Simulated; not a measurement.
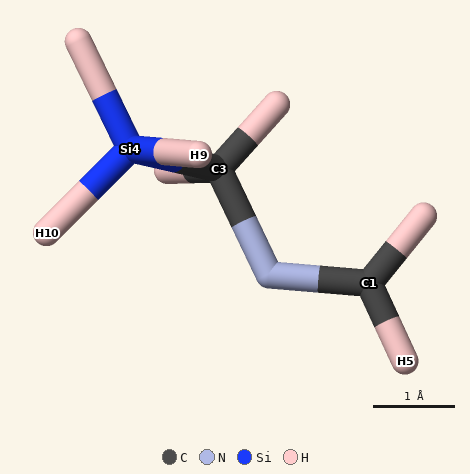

**Figure 1.** The input geometry (stick view, seen at a tilt; atoms are numbered from 1 in the order of the input). Bond lengths as drawn: C–H 1.07 to 1.09 Å, C–N 1.25 to 1.47 Å, C–Si 1.93 Å and H–Si 1.48 to 1.49 Å.

# C2H7NSi: frequency calculation

C2H7NSi, computed with HF/3-21G, RHF.

The geometry was optimised with HF/3-21G. Figures and captions count atoms from 1; the log counts them from 0 in places.

**The input**
```yaml
basis:
  gaussian:
    orbitals: 3-21G.json
crystal:
  periodic: [false, false, false]
  atoms:
    - {symbol: C, position_ang: [-0.651144, 1.902388, 0.380487]}
    - {symbol: "N", position_ang: [-0.931993, 0.745301, -0.015006]}
    - {symbol: C, position_ang: [-0.275172, -0.430032, 0.582270]}
    - {symbol: Si, position_ang: [0.720657, -1.295410, -0.824317]}
    - {symbol: H, position_ang: [-1.119593, 2.752206, -0.080071]}
    - {symbol: H, position_ang: [0.047995, 2.112531, 1.179581]}
    - {symbol: H, position_ang: [-1.049369, -1.105897, 0.925525]}
    - {symbol: H, position_ang: [0.363056, -0.174354, 1.427357]}
    - {symbol: H, position_ang: [1.721984, -0.344240, -1.373845]}
    - {symbol: H, position_ang: [-0.195414, -1.734746, -1.905205]}
    - {symbol: H, position_ang: [1.434293, -2.484749, -0.275974]}
hamiltonian:
  xc: hf
phonons:
  temperatures: {t_min: 298.15, t_max: 298.15, t_step: 1}
```

Run as:
```bash
dft run input.yaml --threads 1 --pin off --max-ram 3480MiB --events-out events.jsonl --progress --plain --runs-dir runs
```

**What the program printed**
```
Functional definition: HF
  name "HF"
  exchange = exact_x
  correlation = 0
722 factors; integrals over basis functions are off by at most 4.6e-4 eV
mean field evaluation 1: about -11450.8459 eV, gradient 2.1e1 eV
mean field evaluation 2: about -11450.8464 eV, gradient 2.1e1 eV
mean field evaluation 4: about -11452.1898 eV, gradient 3.4e0 eV
mean field evaluation 8: about -11452.2280 eV, gradient 5.6e-5 eV
mean field -11452.22788390 eV, -420.8616121344 hartree, gradient 1.6e-5 eV, S^2 0.000000; 0 other end points of the search recorded, 0 dependent functions left out
the calculation of the forces begins
reference -11452.22788390 eV, -420.8616121344 hartree; 20, 20 occupied and 34, 34 virtual orbitals, 722 factors
these checks for a lower state are left out or cut short: stability, starts, cluster_reference, orbital_swaps, neighbouring_geometries, increment
722 factors; integrals over basis functions are off by at most 4.6e-4 eV
mean field evaluation 16: about -11452.2278 eV, gradient 4.1e-5 eV
mean field -11452.22775803 eV, -420.8616075087 hartree, gradient 2.1e-6 eV, S^2 0.000000; 0 other end points of the search recorded, 0 dependent functions left out
[... from here on the field's lines of each further geometry are left out, up to the last ...]
the calculation of the forces begins
reference -11452.22786900 eV, -420.8616115867 hartree; 20, 20 occupied and 34, 34 virtual orbitals, 722 factors
these checks for a lower state are left out or cut short: stability, starts, cluster_reference, orbital_swaps, neighbouring_geometries, increment
722 factors; integrals over basis functions are off by at most 4.6e-4 eV
mean field evaluation 448: about -11452.2279 eV, gradient 3.6e-2 eV
mean field -11452.22787067 eV, -420.8616116483 hartree, gradient 9.5e-7 eV, S^2 0.000000; 0 other end points of the search recorded, 0 dependent functions left out
the calculation of the forces begins
reference -11452.22787067 eV, -420.8616116483 hartree; 20, 20 occupied and 34, 34 virtual orbitals, 722 factors
Total energy: -11452.22788390 eV, -420.8616121344 hartree
Atom 0 at    -0.651144     1.902388     0.380487 Å, force     0.000680    -0.000690    -0.000261 eV/Å
Atom 1 at    -0.931993     0.745301    -0.015006 Å, force     0.000061     0.001119     0.000141 eV/Å
Atom 2 at    -0.275172    -0.430032     0.582270 Å, force     0.000600    -0.000194     0.000615 eV/Å
Atom 3 at     0.720657    -1.295410    -0.824317 Å, force    -0.000054     0.000504    -0.000238 eV/Å
Atom 4 at    -1.119593     2.752206    -0.080071 Å, force    -0.000165    -0.000164     0.000093 eV/Å
Atom 5 at     0.047995     2.112531     1.179581 Å, force    -0.000427    -0.000156    -0.000322 eV/Å
Atom 6 at    -1.049369    -1.105897     0.925525 Å, force    -0.000179    -0.000001    -0.000031 eV/Å
Atom 7 at     0.363056    -0.174354     1.427357 Å, force    -0.000486     0.000018    -0.000086 eV/Å
Atom 8 at     1.721984    -0.344240    -1.373845 Å, force    -0.000132    -0.000052     0.000239 eV/Å
Atom 9 at    -0.195414    -1.734746    -1.905205 Å, force    -0.000015    -0.000297     0.000180 eV/Å
Atom 10 at     1.434293    -2.484749    -0.275974 Å, force     0.000117    -0.000088    -0.000330 eV/Å
Dipole moment:     0.194894     0.081142     0.313391 e Å
Vibrations: 111.53 154.59 257.22 464.68 581.68 624.87 701.04 868.01 965.93 985.36 991.76 1027.10 1030.50 1206.29 1299.33 1354.65 1406.94 1622.35 1653.47 1863.13 2259.32 2284.06 2300.77 3153.68 3207.89 3247.80 3335.14 cm⁻¹, zero-point energy 2.415155 eV
```

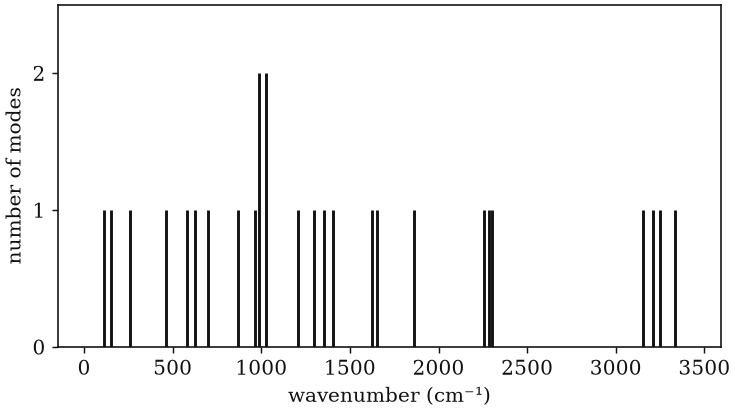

**Figure 2.** Harmonic vibrational wavenumbers from the force constants; neighbouring modes closer than 15 cm⁻¹ are counted in one stick. 27 modes from 112 to 3335 cm⁻¹, none imaginary.

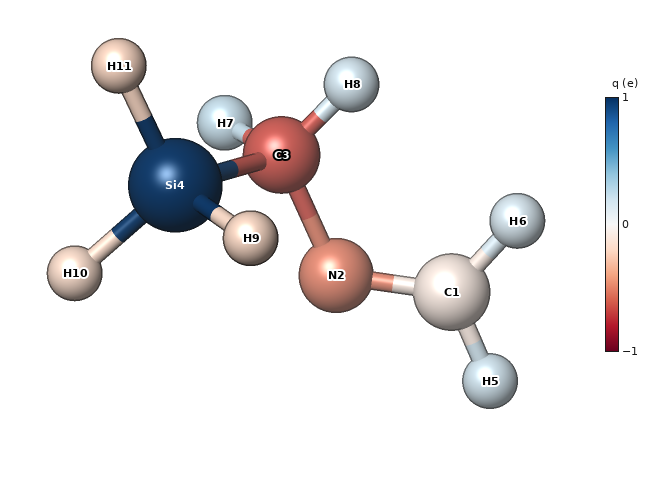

**Figure 3.** Mulliken charges, as the colour of each atom (ball-and-stick view, seen at a tilt; atoms are numbered from 1 in the order of the input; Mulliken charges depend strongly on the basis). By element: C −0.65 to −0.10, N −0.51, Si +0.99 and H −0.20 to +0.25 e.

**Results in brief**

```tsv
quantity	value
outcome	converged
total energy	−420.861612 hartree
basis functions	54
largest force	0.001 eV/Å
zero-point energy	0.088755 hartree
dipole moment	1.81 D
wavenumbers, lowest and highest	112 and 3335 cm⁻¹
hardware	1 thread of Arm Neoverse V2, 24 GiB of memory available, shared host
wall time	29 s
peak memory	0.1 GiB
```
